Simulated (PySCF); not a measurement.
# C₃H₃FO: a tour of settings

Which settings matter for C₃H₃FO (`C=C(F)C=O`)?

The runs use PySCF 2.14.0, with density-fitted response routines of our own; the level of theory stands in each step. All values are computed, except where a source is named. Atoms count from 0, in the outputs and in this text.

## 1. The starting structure

8 atoms, charge 0, multiplicity 1; geometry from: GFN2-xTB.

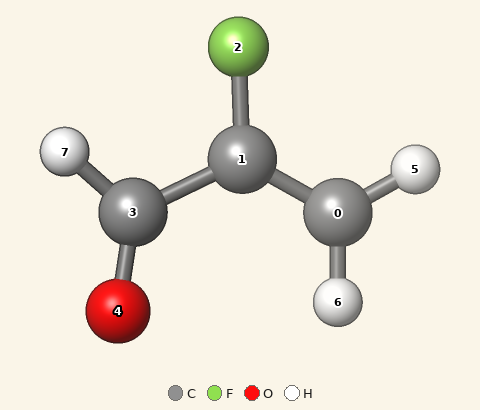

As it starts; carbon grey, fluorine green, oxygen red, hydrogen white, atoms numbered.

## 2. Nuclear shieldings: PBE0/pcSseg-1

What the job is given:

```
{"job": {"kind": "nmr", "xc": "PBE0", "basis": "pcSseg-1"}, "charge": 0, "multiplicity": 1}
C     -1.194627    -0.135203     0.356318
C     -0.021237     0.432907     0.105251
F      0.181346     1.744025     0.346208
C      1.160588    -0.256635    -0.442553
O      1.194749    -1.423367    -0.726042
H     -2.024315     0.419777     0.756846
H     -1.319073    -1.183069     0.151694
H      2.031625     0.410978    -0.572288
```

Method: GIAO PBE0/pcSseg-1 NMR shielding, non-relativistic, gas phase.

Launch:

```
> OMP_NUM_THREADS=1 python probes_run.py task.json out
```

One launch serves the whole session: the jobs run in the order shown.

Standard output:

```text
coarse grid: 7296 points
cycle   1  E = -290.6217538524  dE =  7.760e-01  |g| = 8.447e-01  |ddm| = 2.530e+00
cycle   2  E = -290.1480429606  dE =  4.737e-01  |g| = 1.774e+00  |ddm| = 2.405e+00
cycle   3  E = -290.7535342136  dE = -6.055e-01  |g| = 1.474e-01  |ddm| = 1.891e+00
cycle   4  E = -290.7565629046  dE = -3.029e-03  |g| = 8.397e-02  |ddm| = 1.681e-01
cycle   5  E = -290.7576441630  dE = -1.081e-03  |g| = 1.700e-02  |ddm| = 6.540e-02
cycle   6  E = -290.7577074417  dE = -6.328e-05  |g| = 5.912e-03  |ddm| = 1.616e-02
cycle   7  E = -290.7577139187  dE = -6.477e-06  |g| = 2.207e-03  |ddm| = 5.377e-03
final grid: 72552 points
cycle   8  E = -290.8049344329  dE = -6.206e-06  |g| = 1.196e-02  |ddm| = 1.737e-02
cycle   9  E = -290.8048459026  dE =  8.853e-05  |g| = 2.486e-02  |ddm| = 2.624e-02
cycle  10  E = -290.8049612116  dE = -1.153e-04  |g| = 9.552e-04  |ddm| = 1.878e-02
cycle  11  E = -290.8049614040  dE = -1.924e-07  |g| = 2.689e-04  |ddm| = 8.870e-04
cycle  12  E = -290.8049614141  dE = -1.009e-08  |g| = 1.083e-04  |ddm| = 2.214e-04
cycle  13  E = -290.8049614159  dE = -1.751e-09  |g| = 1.404e-05  |ddm| = 7.869e-05
cycle  14  E = -290.8049614159  dE = -3.922e-11  |g| = 6.545e-06  |ddm| = 2.033e-05
converged SCF energy = -290.8049614159

GIAO shielding tensors (ppm)
atom      isotropic    diamagn.    paramagn.     s11        s22        s33       span
  0 C       78.740     257.314    -178.574    -18.421     79.016    175.626    194.047
  1 C       17.266     253.930    -236.663    -83.287     60.971     74.116    157.403
  2 F      293.159     474.564    -181.406    190.992    323.457    365.027    174.034
  3 C       -4.657     247.487    -252.144    -92.199    -10.338     88.565    180.765
  4 O     -355.127     400.275    -755.403  -1012.150   -438.719    385.486   1397.636
  5 H       26.288      29.604      -3.317     24.528     25.098     29.237      4.709
  6 H       25.743      31.011      -5.268     24.481     24.661     28.087      3.606
  7 H       22.081      27.396      -5.314     20.839     21.732     23.674      2.835
```

Wall time 13 s (1 thread of Arm Neoverse N1, shared host); peak memory 0.44 GiB.

The references, computed at this level on geometries of the same kind, shield at (ppm): 1H TMS 31.72, 13C TMS 186.9, 19F CFCl3 170.9, 17O H2O 336.1. Their shielding less the atom's gives the shift. The references are single molecules in the gas phase, so shifts against H2O, NH3, PH3, H3PO4 or CFCl3 are not on the usual liquid scales and can be off by tens of ppm.

| atoms | environment | σ (ppm) | δ (ppm) | δ scaled to CDCl3 |
| --- | --- | --- | --- | --- |
| C3 | aldehyde carbonyl carbon | -4.7 | 191.6 | 185.1 |
| C1 | α carbon of a C=C–C=O unit bonded to F | 17.3 | 169.7 | 163.7 |
| C0 | β carbon of a C=C–C=O unit | 78.7 | 108.2 | 103.7 |
| H7 | hydrogen on an aldehyde carbonyl carbon | 22.08 | 9.64 | 9.19 |
| H6 | hydrogen on a β carbon of a C=C–C=O unit | 25.74 | 5.97 | 5.74 |
| H5 | hydrogen on a β carbon of a C=C–C=O unit | 26.29 | 5.43 | 5.22 |
| F2 | vinylic fluorine | 293.2 | -122.2 | – |
| O4 | aldehyde oxygen | -355.1 | 691.2 | – |

The scaled column applies a straight-line fit of computed shieldings to shifts measured in CDCl3; 19F shifts take a fit of their own (root-mean-square error 0.16 ppm for H, 1.9 ppm for C).

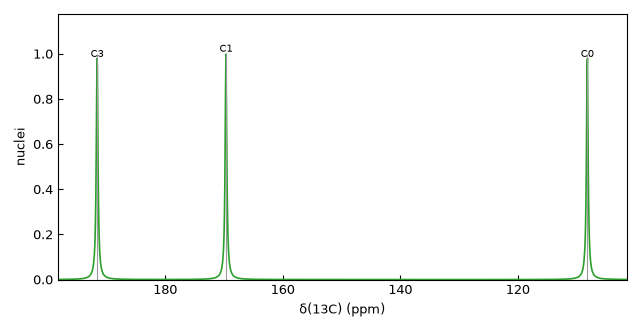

13C lines at the computed shifts, without couplings. Lines are broadened to a width of 0.33 ppm (Lorentzian).

The run also stored atomic charges by several schemes (e):

| atoms | Mulliken | IAO | Hirshfeld | ESP fit |
| --- | --- | --- | --- | --- |
| C0 | -0.14 | -0.31 | -0.08 | -0.47 |
| C1 | 0.09 | 0.23 | 0.08 | 0.22 |
| F2 | -0.27 | -0.27 | -0.08 | -0.19 |
| C3 | 0.26 | 0.23 | 0.12 | 0.39 |
| O4 | -0.34 | -0.37 | -0.21 | -0.42 |

Mulliken charges:

| atom | value (e) |
| --- | --- |
| C0 | -0.14 |
| C1 | 0.09 |
| F2 | -0.27 |
| C3 | 0.26 |
| O4 | -0.34 |
| H5 | 0.15 |
| H6 | 0.16 |
| H7 | 0.10 |

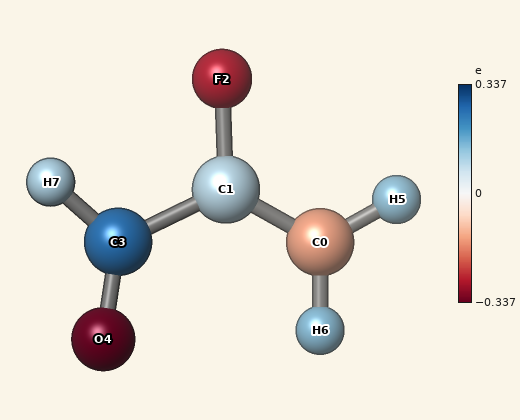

Mulliken charges, as colours on the atoms.

Mayer bond orders: C0–C1 1.84, C1–F2 0.95, C1–C3 0.98, C3–O4 2.00.

The fields below are evaluated on a grid from the run's orbitals.

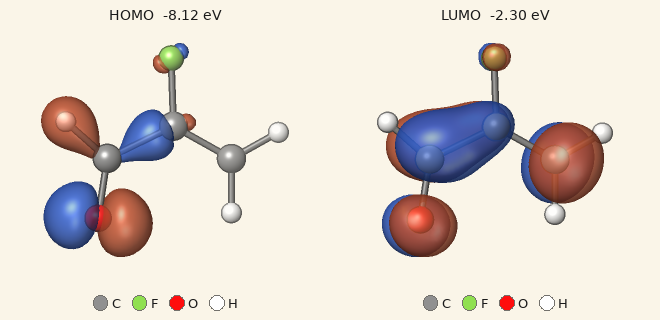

PBE0/pcSseg-1 orbitals near the gap, drawn at the value that encloses 70 % of each; the two colours are the two signs.

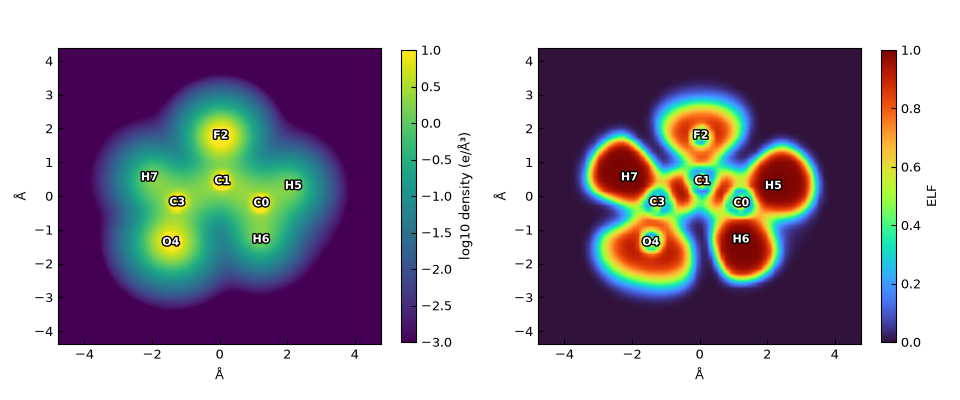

Density (left) and ELF (right) in a plane through or near 8 of the atoms.

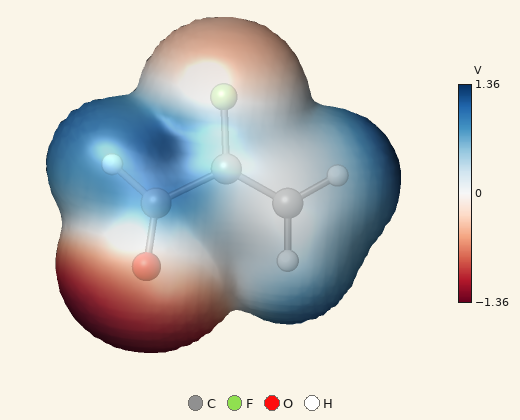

The potential that a unit positive charge feels on the 0.002 e/bohr³ surface, from -1.36 V near O4 to 1.26 V near H5.

## 3. Excited states and response: PBE0/def2-SVPD

The job, as its differences from that of step 2:

```diff
@@ -1,2 +1,2 @@
-{"job": {"kind": "nmr", "xc": "PBE0", "basis": "pcSseg-1"}, "charge": 0, "multiplicity": 1}
+{"job": {"kind": "uv", "xc": "PBE0", "basis": "def2-SVPD", "nstates": 6, "ntriplets": 2}, "charge": 0, "multiplicity": 1}
 C     -1.194627    -0.135203     0.356318
```

With the program's defaults for keys left out, this is: TDDFT PBE0/def2-SVPD, vertical, gas phase, core orbitals frozen in the response.

Standard output:

```text
coarse grid: 7296 points
cycle   1  E = -290.4550090502  dE =  7.384e-01  |g| = 8.015e-01  |ddm| = 3.845e+00
cycle   2  E = -289.9821799417  dE =  4.728e-01  |g| = 1.734e+00  |ddm| = 3.238e+00
cycle   3  E = -290.5809209289  dE = -5.987e-01  |g| = 1.334e-01  |ddm| = 2.505e+00
cycle   4  E = -290.5832773297  dE = -2.356e-03  |g| = 8.259e-02  |ddm| = 1.996e-01
cycle   5  E = -290.5844736678  dE = -1.196e-03  |g| = 1.530e-02  |ddm| = 8.720e-02
cycle   6  E = -290.5845271834  dE = -5.352e-05  |g| = 5.942e-03  |ddm| = 2.699e-02
cycle   7  E = -290.5845342142  dE = -7.031e-06  |g| = 2.070e-03  |ddm| = 7.099e-03
final grid: 72552 points
cycle   8  E = -290.6317700522  dE = -3.688e-06  |g| = 1.115e-02  |ddm| = 6.398e-02
cycle   9  E = -290.6316886073  dE =  8.144e-05  |g| = 2.331e-02  |ddm| = 3.437e-02
cycle  10  E = -290.6317943922  dE = -1.058e-04  |g| = 9.548e-04  |ddm| = 2.415e-02
cycle  11  E = -290.6317945887  dE = -1.965e-07  |g| = 2.459e-04  |ddm| = 1.250e-03
cycle  12  E = -290.6317945975  dE = -8.800e-09  |g| = 8.704e-05  |ddm| = 2.500e-04
cycle  13  E = -290.6317945989  dE = -1.351e-09  |g| = 1.461e-05  |ddm| = 1.010e-04
cycle  14  E = -290.6317945989  dE = -3.831e-11  |g| = 9.762e-06  |ddm| = 2.981e-05
converged SCF energy = -290.6317945989

Static polarisability (au): isotropic 41.078, principal 26.965 42.907 53.362

Singlet excitations
state   eV       nm        f      main configurations
  1   3.6438    340.3   0.00027   H->L 0.98
  2   5.4657    226.8   0.20476   H-1->L 0.97
  3   7.6105    162.9   0.00022   H-3->L 0.55, H->L+2 0.38
  4   7.8691    157.6   0.00400   H->L+1 0.91
  5   7.8777    157.4   0.00006   H->L+2 0.52, H-3->L 0.40
  6   7.9637    155.7   0.03676   H-1->L+1 0.90

Triplet excitations (Tamm-Dancoff, eV): 3.0686 3.2052
```

Wall time 16 s (1 thread of Arm Neoverse N1, shared host); peak memory 0.56 GiB.

Frontier orbitals and where they lie:

| orbital | eV | atoms |
| --- | --- | --- |
| HOMO−3 | -11.90 | F2 61 %, C0 11 %, O4 9 % |
| HOMO−2 | -11.86 | O4 52 %, C3 29 %, F2 11 % |
| HOMO−1 | -8.38 | C0 36 %, C1 30 %, F2 15 % |
| HOMO | -8.19 | O4 62 %, C3 16 %, H7 9 % |
| LUMO | -2.44 | C3 26 %, O4 24 %, C0 22 % |
| LUMO+1 | 0.86 | C0 28 %, C1 18 %, C3 18 % |
| LUMO+2 | 1.36 | C1 27 %, C3 19 %, C0 16 % |

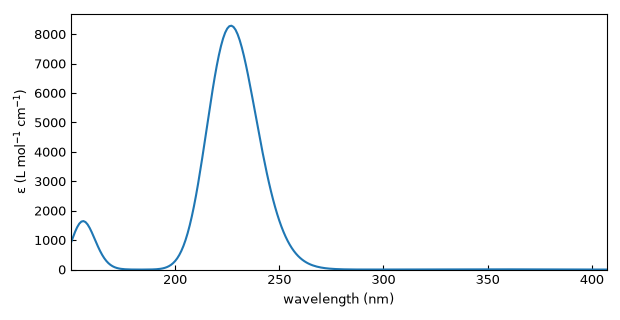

Absorption spectrum: each of the 6 states is a Gaussian band of 0.4 eV half-width at 1/e. Beyond the last state computed it falls off for lack of states.

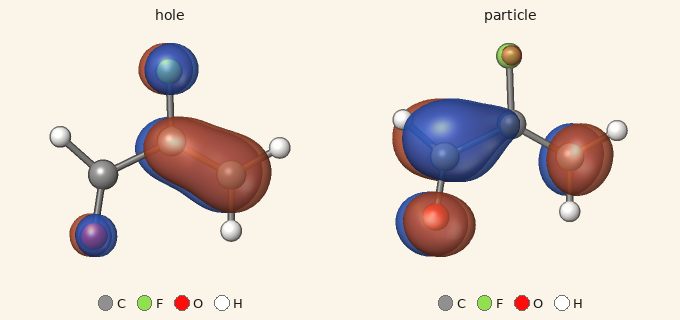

Leading natural transition orbitals of singlet state 2: the electron leaves the hole (left) for the particle orbital (right).

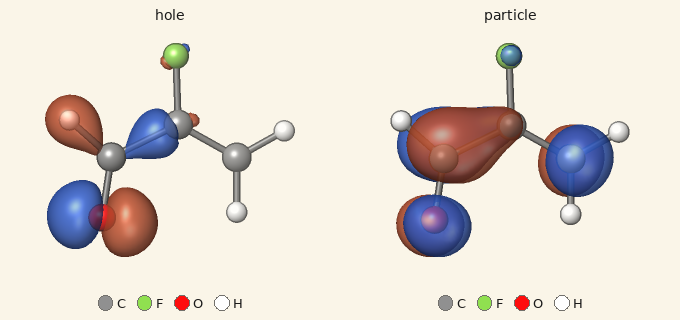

Leading natural transition orbitals of singlet state 1: the electron leaves the hole (left) for the particle orbital (right).

Further results of this job:

| property | computed |
| --- | --- |
| dipole moment (D) | 1.57 |
| polarisability (Å³) | 6.09 |
| HOMO–LUMO gap (eV) | 5.75 |
| −ε(HOMO) (eV) | 8.19 |

## 4. Excited states and response: B3LYP/def2-SVPD

The job, as its differences from that of step 3:

```diff
@@ -1,2 +1,2 @@
-{"job": {"kind": "uv", "xc": "PBE0", "basis": "def2-SVPD", "nstates": 6, "ntriplets": 2}, "charge": 0, "multiplicity": 1}
+{"job": {"kind": "uv", "xc": "B3LYP", "basis": "def2-SVPD", "nstates": 12, "ntriplets": 2, "tda": true, "scf": {"conv": 1e-08, "aux": "def2-qzvpp-jkfit"}}, "charge": 0, "multiplicity": 1}
 C     -1.194627    -0.135203     0.356318
```

Level: TDA B3LYP/def2-SVPD, vertical, gas phase, core orbitals frozen in the response.

Standard output:

```text
final grid: 72552 points
cycle   1  E = -290.8043588604  dE =  7.332e-01  |g| = 8.551e-01  |ddm| = 4.116e+00
cycle   2  E = -290.1669200250  dE =  6.374e-01  |g| = 1.962e+00  |ddm| = 3.516e+00
cycle   3  E = -290.9437793143  dE = -7.769e-01  |g| = 1.663e-01  |ddm| = 2.806e+00
cycle   4  E = -290.9474765717  dE = -3.697e-03  |g| = 1.055e-01  |ddm| = 2.547e-01
cycle   5  E = -290.9494473738  dE = -1.971e-03  |g| = 2.188e-02  |ddm| = 1.089e-01
cycle   6  E = -290.9495608050  dE = -1.134e-04  |g| = 8.181e-03  |ddm| = 3.654e-02
cycle   7  E = -290.9495742860  dE = -1.348e-05  |g| = 2.909e-03  |ddm| = 9.234e-03
cycle   8  E = -290.9495760492  dE = -1.763e-06  |g| = 7.077e-04  |ddm| = 3.669e-03
cycle   9  E = -290.9495761626  dE = -1.134e-07  |g| = 1.684e-04  |ddm| = 1.397e-03
cycle  10  E = -290.9495761693  dE = -6.711e-09  |g| = 2.003e-05  |ddm| = 2.467e-04
converged SCF energy = -290.9495761693

Static polarisability (au): isotropic 41.563, principal 27.156 43.472 54.061

Singlet excitations
state   eV       nm        f      main configurations
  1   3.6296    341.6   0.00021   H->L 0.99
  2   5.7157    216.9   0.27649   H-1->L 0.90
  3   7.4651    166.1   0.00014   H-3->L 0.52, H->L+2 0.44
  4   7.5728    163.7   0.00237   H->L+1 0.95
  5   7.6372    162.3   0.00002   H->L+2 0.47, H-3->L 0.45
  6   7.7173    160.7   0.03703   H-1->L+1 0.90
  7   7.9717    155.5   0.00005   H-4->L 0.97
  8   8.1515    152.1   0.05257   H->L+3 0.69, H->L+4 0.26
  9   8.3597    148.3   0.00245   H-1->L+4 0.90
 10   8.4001    147.6   0.03008   H->L+4 0.51, H->L+3 0.22, H-2->L 0.15
 11   8.4418    146.9   0.00410   H-1->L+3 0.98
 12   8.4574    146.6   0.08855   H-2->L 0.39, H-1->L+2 0.27, H->L+4 0.20

Triplet excitations (Tamm-Dancoff, eV): 3.0833 3.2385
```

It took 12 s on 1 thread of Arm Neoverse N1, shared host; peak memory 0.56 GiB.

In short: HOMO -7.94 eV, LUMO -2.68 eV; lowest singlet 3.63 eV.

## 5. Excited states and response: wB97X-D/def2-SVP

What the job is given:

```
{"job": {"kind": "uv", "xc": "wB97X-D", "basis": "def2-SVP", "nstates": 25, "ntriplets": 0, "tda": true, "scf": {"conv": 1e-08}}, "charge": 0, "multiplicity": 1}
C     -1.194627    -0.135203     0.356318
C     -0.021237     0.432907     0.105251
F      0.181346     1.744025     0.346208
C      1.160588    -0.256635    -0.442553
O      1.194749    -1.423367    -0.726042
H     -2.024315     0.419777     0.756846
H     -1.319073    -1.183069     0.151694
H      2.031625     0.410978    -0.572288
```

With the program's defaults for keys left out, this is: TDA wB97X-D/def2-SVP, vertical, gas phase, core orbitals frozen in the response.

Standard output:

```text
final grid: 72552 points
cycle   1  E = -290.6516928229  dE =  8.331e-01  |g| = 9.309e-01  |ddm| = 3.035e+00
cycle   2  E = -290.4293497118  dE =  2.223e-01  |g| = 1.473e+00  |ddm| = 2.225e+00
cycle   3  E = -290.8294131742  dE = -4.001e-01  |g| = 8.035e-02  |ddm| = 1.440e+00
cycle   4  E = -290.8302126948  dE = -7.995e-04  |g| = 5.937e-02  |ddm| = 1.065e-01
cycle   5  E = -290.8308044884  dE = -5.918e-04  |g| = 9.677e-03  |ddm| = 5.431e-02
cycle   6  E = -290.8308334530  dE = -2.896e-05  |g| = 2.851e-03  |ddm| = 2.042e-02
cycle   7  E = -290.8308363432  dE = -2.890e-06  |g| = 1.415e-03  |ddm| = 7.866e-03
cycle   8  E = -290.8308369364  dE = -5.932e-07  |g| = 2.827e-04  |ddm| = 3.184e-03
cycle   9  E = -290.8308369748  dE = -3.840e-08  |g| = 1.092e-04  |ddm| = 7.951e-04
cycle  10  E = -290.8308369799  dE = -5.067e-09  |g| = 2.584e-05  |ddm| = 3.219e-04
converged SCF energy = -290.8308369799

Static polarisability (au): isotropic 33.397, principal 17.446 35.303 47.443

Singlet excitations
state   eV       nm        f      main configurations
  1   3.8095    325.5   0.00012   H->L 0.96
  2   6.2125    199.6   0.33851   H-1->L 0.93
  3   7.8793    157.4   0.00004   H-2->L 0.72, H->L+1 0.18
  4   8.4144    147.3   0.00114   H-4->L 0.50, H->L+1 0.24, H-2->L 0.20
  5   8.4994    145.9   0.00198   H->L+1 0.45, H-4->L 0.42
  6   8.9471    138.6   0.00016   H-5->L 0.84, H->L+1 0.08
  7   9.1213    135.9   0.11950   H-3->L 0.63, H-1->L+1 0.16, H->L+2 0.13
  8   9.1467    135.6   0.00412   H-1->L+2 0.78, H-1->L+4 0.12
  9   9.6414    128.6   0.00471   H->L+2 0.58, H-1->L+1 0.28
 10   9.9183    125.0   0.00846   H-1->L+3 0.91
 11  10.0205    123.7   0.30190   H-1->L+1 0.34, H-6->L 0.20, H-3->L 0.19
 12  10.5266    117.8   0.01403   H-7->L 0.91
 13  10.5357    117.7   0.02107   H->L+4 0.73, H->L+3 0.21
 14  10.6942    115.9   0.06733   H->L+3 0.63, H->L+4 0.16, H->L+5 0.14
 15  10.9259    113.5   0.00263   H-1->L+4 0.81, H-1->L+2 0.12
 16  10.9487    113.2   0.18089   H-6->L 0.74, H-1->L+1 0.11
 17  11.2279    110.4   0.00049   H-8->L 0.75, H-4->L+1 0.08
 18  11.5756    107.1   0.00760   H-1->L+5 0.94
 19  12.0469    102.9   0.00260   H-2->L+1 0.87, H-8->L 0.09
 20  12.1281    102.2   0.07612   H->L+5 0.67, H->L+6 0.10
 21  12.6447     98.1   0.02688   H-2->L+2 0.47, H-3->L+1 0.25
 22  12.7647     97.1   0.00013   H-4->L+1 0.79, H-9->L 0.10
 23  12.8428     96.5   0.01659   H-3->L+1 0.55, H-2->L+2 0.24
 24  12.9922     95.4   0.00265   H-9->L 0.48, H-3->L+2 0.37
 25  13.0896     94.7   0.00158   H-3->L+2 0.45, H-9->L 0.36
```

Wall time 9.1 s (1 thread of Arm Neoverse N1, shared host); peak memory 0.42 GiB.

Key values: HOMO -9.93 eV, LUMO -0.31 eV; lowest singlet 3.81 eV.

(Continued in part 2 of 2.)
